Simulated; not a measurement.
# Geometry relaxation, with input and output: AlH$_{3}$

AlH$_{3}$, computed with RKS PBE0-D4/cc-pVDZ.

The input holds or restrains some coordinates. It belongs to a series of runs on one base structure; here: pulled along the bonds that form and break, towards end A. Figures and captions count atoms from 1; the log counts them from 0 in places.

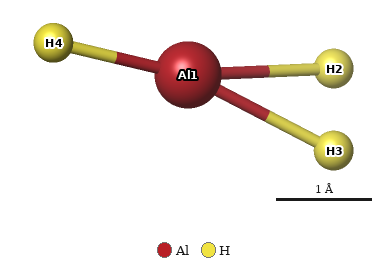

*The input geometry (ball-and-stick view, seen at a tilt; atoms are numbered from 1 in the order of the input). Sticks mark near contacts.*

## Input
```yaml
crystal:
  periodic: [false, false, false]
  atoms:
    - { symbol: Al, position_ang: [0.0, 0.0, 0.0] }
    - { symbol: H, position_ang: [1.2076, 0.0, 1.2804] }
    - { symbol: H, position_ang: [1.7126, 0.0, 0.4057] }
    - { symbol: H, position_ang: [-1.351, 0.0, -0.78] }
basis:
  gaussian: { orbitals: cc-pVDZ }
hamiltonian:
  xc: pbe0
  dispersion: d4
relax:
  f_tol: 0.15
  max_steps: 25
  restrain:
    - { distance: [1, 2], at: 1.86, k: 30.0 }
    - { distance: [0, 1], at: 1.56, k: 30.0 }
    - { distance: [0, 2], at: 1.56, k: 30.0 }
```

Hardware: 1 thread of Intel Xeon (Granite Rapids), 32 GiB of memory available, shared host.

Run as:
```bash
dft run input.yaml --threads 1 --pin off --max-ram 2048MiB --backend cpu --events-out ev --progress --plain --runs-dir out
```

## What the program printed
```
The last accepted step is kept in [file] (removed where the run ends without a failure and the disk answers)
Engine: dft, x86_64-unknown-linux-gnu
Functional definition: PBE0
  parameter a = 0.25
  parameter kappa = 0.804
  parameter beta = 0.06672455060314922
  exchange = (1 - a)*pbe_x(kappa = kappa, mu = beta*pi^2/3) + a*exact_x
  correlation = pbe_c(beta = beta)
366 factors; integrals over basis functions are off by at most 5.5e-4 eV
mean field evaluation 1: about -6636.6764 eV, gradient 1.1e1 eV
mean field evaluation 2: about -6636.6665 eV, gradient 1.1e1 eV
mean field evaluation 4: about -6637.3467 eV, gradient 3.1e-1 eV
mean field evaluation 8: about -6637.3460 eV, gradient 4.7e-4 eV
mean field -6637.34599016 eV, -243.9179661837 hartree, gradient 7.1e-5 eV, S^2 0.000000; 0 other end points of the search recorded, 0 dependent functions left out
the calculation of the forces begins
reference -6637.34601454 eV, -243.9179670797 hartree; 8, 8 occupied and 25, 25 virtual orbitals, 366 factors
relax step   1: F+E_penalty+E_count = -6637.37003504 eV  Δ(F+E_penalty+E_count) = +0.000e0 eV  max|allowed force component| = 2.657e0 eV/Å  E_restraint = 12.03737619 eV  max|allowed force component, restraints' pulls added| = 2.612e1 eV/Å  Δτ_max = 0.0000 Å  (22 SCF iters, accepted)
  distance H 1 - H 2 = 1.0100 Å
  distance Al 0 - H 1 = 1.7600 Å
  distance Al 0 - H 2 = 1.7600 Å
these checks for a lower state are left out or cut short: starts, cluster_reference, orbital_swaps, neighbouring_geometries, increment
366 factors; integrals over basis functions are off by at most 4.9e-4 eV
mean field evaluation 16: about -6638.6259 eV, gradient 1.0e-2 eV
mean field -6638.62593193 eV, -243.9650031762 hartree, gradient 1.5e-5 eV, S^2 0.000000; 0 other end points of the search recorded, 0 dependent functions left out
the calculation of the forces begins
reference -6638.62595746 eV, -243.9650041145 hartree; 8, 8 occupied and 25, 25 virtual orbitals, 366 factors
relax step   2: F+E_penalty+E_count = -6638.64950172 eV  Δ(F+E_penalty+E_count) = -1.279e0 eV  max|allowed force component| = 2.791e0 eV/Å  E_restraint = 3.81773555 eV  max|allowed force component, restraints' pulls added| = 1.543e1 eV/Å  Δτ_max = 0.1972 Å  (26 SCF iters, accepted)
  distance H 1 - H 2 = 1.3878 Å
  distance Al 0 - H 1 = 1.6856 Å
  distance Al 0 - H 2 = 1.6855 Å
these checks for a lower state are left out or cut short: starts, cluster_reference, orbital_swaps, neighbouring_geometries, increment
366 factors; integrals over basis functions are off by at most 3.5e-4 eV
mean field -6639.78517484 eV, -244.0076045673 hartree, gradient 6.4e-6 eV, S^2 0.000000; 0 other end points of the search recorded, 0 dependent functions left out
the calculation of the forces begins
reference -6639.78520196 eV, -244.0076055639 hartree; 8, 8 occupied and 25, 25 virtual orbitals, 366 factors
relax step   3: F+E_penalty+E_count = -6639.80896973 eV  Δ(F+E_penalty+E_count) = -1.159e0 eV  max|allowed force component| = 2.336e0 eV/Å  E_restraint = 0.43970861 eV  max|allowed force component, restraints' pulls added| = 6.691e0 eV/Å  Δτ_max = 0.2000 Å  (23 SCF iters, accepted)
  distance H 1 - H 2 = 1.6914 Å
  distance Al 0 - H 1 = 1.5813 Å
  distance Al 0 - H 2 = 1.5811 Å
these checks for a lower state are left out or cut short: starts, cluster_reference, orbital_swaps, neighbouring_geometries, increment
366 factors; integrals over basis functions are off by at most 4.4e-4 eV
mean field -6640.41869953 eV, -244.0308861701 hartree, gradient 4.4e-5 eV, S^2 0.000000; 0 other end points of the search recorded, 0 dependent functions left out
the calculation of the forces begins
reference -6640.41872665 eV, -244.0308871669 hartree; 8, 8 occupied and 25, 25 virtual orbitals, 366 factors
relax step   4: F+E_penalty+E_count = -6640.44250544 eV  Δ(F+E_penalty+E_count) = -6.335e-1 eV  max|allowed force component| = 1.841e0 eV/Å  E_restraint = 0.07409331 eV  max|allowed force component, restraints' pulls added| = 1.580e0 eV/Å  Δτ_max = 0.1245 Å  (19 SCF iters, accepted)
  distance H 1 - H 2 = 1.9288 Å
  distance Al 0 - H 1 = 1.5702 Å
  distance Al 0 - H 2 = 1.5701 Å
these checks for a lower state are left out or cut short: starts, cluster_reference, orbital_swaps, neighbouring_geometries, increment
366 factors; integrals over basis functions are off by at most 4.6e-4 eV
mean field evaluation 32: about -6640.4529 eV, gradient 8.4e-1 eV
mean field -6640.45504680 eV, -244.0322219080 hartree, gradient 5.6e-6 eV, S^2 0.000000; 0 other end points of the search recorded, 0 dependent functions left out
the calculation of the forces begins
reference -6640.45507401 eV, -244.0322229079 hartree; 8, 8 occupied and 25, 25 virtual orbitals, 366 factors
relax step   5: F+E_penalty+E_count = -6640.47885935 eV  Δ(F+E_penalty+E_count) = -3.635e-2 eV  max|allowed force component| = 1.866e0 eV/Å  E_restraint = 0.08534651 eV  max|allowed force component, restraints' pulls added| = 3.840e-2 eV/Å  Δτ_max = 0.0205 Å  (19 SCF iters, accepted)
  distance H 1 - H 2 = 1.9338 Å
  distance Al 0 - H 1 = 1.5488 Å
  distance Al 0 - H 2 = 1.5488 Å
```

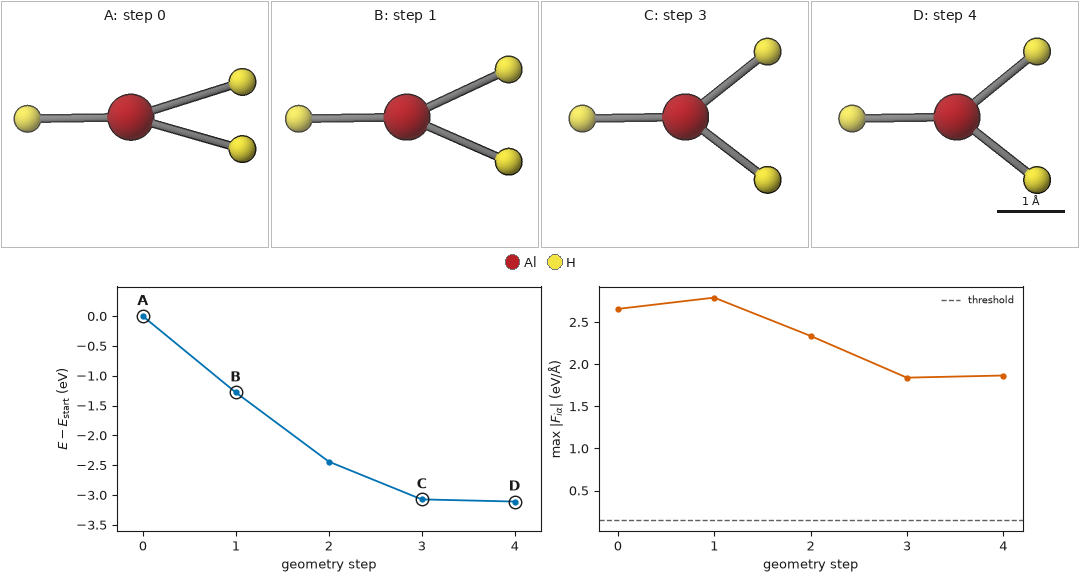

*Frames of the restrained relaxation (ball-and-stick view, seen at a tilt) above the curves, on which the letters mark them (the first geometry is step 0 here and step 1 in the log).*

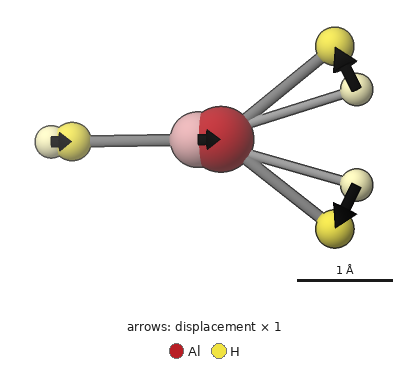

*Start (faint) and end (solid) with the displacements as black arrows, at true length (ball-and-stick view, seen at a tilt). The two geometries are laid on each other by the best rigid fit.*

The largest moves after the best rigid fit, 0.52 Å, are those of H2 and H3. By element the largest moves are H 0.52 Å, Al 0.24 Å. Among the contacts that change: Al1–H2 1.760 → 1.549 Å, Al1–H4 1.560 → 1.581 Å. Among the angles that change: H2–Al1–H3 33.3° → 77.3°, H2–Al1–H4 163.3° → 141.4°. After 4 geometry steps the energy has fallen by 3.109 eV. The largest force component goes from 2.7 to 1.9 eV/Å. (Atoms are counted from 1 in the order of the input.)

```
366 factors; integrals over basis functions are off by at most 4.6e-4 eV
mean field -6640.45504680 eV, -244.0322219080 hartree, gradient 5.6e-6 eV, S^2 0.000000; 1 other end points of the search recorded, 0 dependent functions left out
the calculation of the forces begins
reference -6640.45507401 eV, -244.0322229079 hartree; 8, 8 occupied and 25, 25 virtual orbitals, 366 factors
Total energy: -6640.47888656 eV, -244.0330980029 hartree
Atom 0 at     0.210736    -0.000082     0.121735 Å, force     0.481106     0.000434     0.277570 eV/Å
Atom 1 at     0.775233     0.000011     1.564031 Å, force    -1.247776    -0.000134     1.571240 eV/Å
Atom 2 at     1.742029     0.000013    -0.110701 Å, force     0.736665    -0.000130    -1.866220 eV/Å
Atom 3 at    -1.158798     0.000057    -0.668966 Å, force     0.030004    -0.000170     0.017411 eV/Å
Dipole moment:    -0.241178    -0.000101    -0.139200 e Å
```

## Trajectory as extended XYZ (Å, eV, eV/Å), 5 frames, from step=1 to step=5
```
4
Properties=species:S:1:pos:R:3:forces:R:3 step=1 energy=-6637.37003
Al    0.0000    0.0000    0.0000    2.2232   0.0000   1.2834
H     1.2076    0.0000    1.2804   -2.2975   0.0000   1.3338
H     1.7126    0.0000    0.4057    0.0064   0.0000  -2.6566
H    -1.3510    0.0000   -0.7800    0.0679   0.0000   0.0394
4
Properties=species:S:1:pos:R:3:forces:R:3 step=2 energy=-6638.64950
Al    0.0807    0.0000    0.0466    1.7604   0.0000   1.0165
H     1.0641    0.0000    1.4156   -2.4532   0.0000   1.3321
H     1.7580    0.0000    0.2138   -0.0727   0.0000  -2.7907
H    -1.3336    0.0000   -0.7699    0.7656   0.0000   0.4420
4
Properties=species:S:1:pos:R:3:forces:R:3 step=3 energy=-6639.80897
Al    0.1414   -0.0015    0.0819    1.9417   0.0067   1.1223
H     0.8759    0.0004    1.4823   -1.7290  -0.0026   1.6780
H     1.7211    0.0004    0.0172    0.5915  -0.0025  -2.3364
H    -1.1693    0.0007   -0.6754   -0.8042  -0.0016  -0.4638
4
Properties=species:S:1:pos:R:3:forces:R:3 step=4 energy=-6640.44250
Al    0.1928    0.0019    0.1119    1.1639  -0.0102   0.6696
H     0.7843   -0.0005    1.5664   -1.3675   0.0034   1.3145
H     1.7480   -0.0005   -0.1044    0.4545   0.0034  -1.8408
H    -1.1559   -0.0008   -0.6678   -0.2508   0.0033  -0.1434
4
Properties=species:S:1:pos:R:3:forces:R:3 step=5 energy=-6640.47886
Al    0.2107   -0.0001    0.1217    0.4811   0.0004   0.2776
H     0.7752    0.0000    1.5640   -1.2478  -0.0001   1.5712
H     1.7420    0.0000   -0.1107    0.7367  -0.0001  -1.8662
H    -1.1588    0.0001   -0.6690    0.0300  -0.0002   0.0174
```

## Summary

```json
{"quantity": "outcome", "value": "converged under the restraints of the input"}
{"quantity": "total energy", "value": "−6640.4789 eV"}
{"quantity": "mean-field energy", "value": "−6640.4551 eV"}
{"quantity": "largest force (length of the vector) at the end, held atoms and coordinates included", "value": "2.006 eV/Å"}
{"quantity": "wall time", "value": "1.8 s"}
{"quantity": "peak memory", "value": "0.1 GiB"}
```
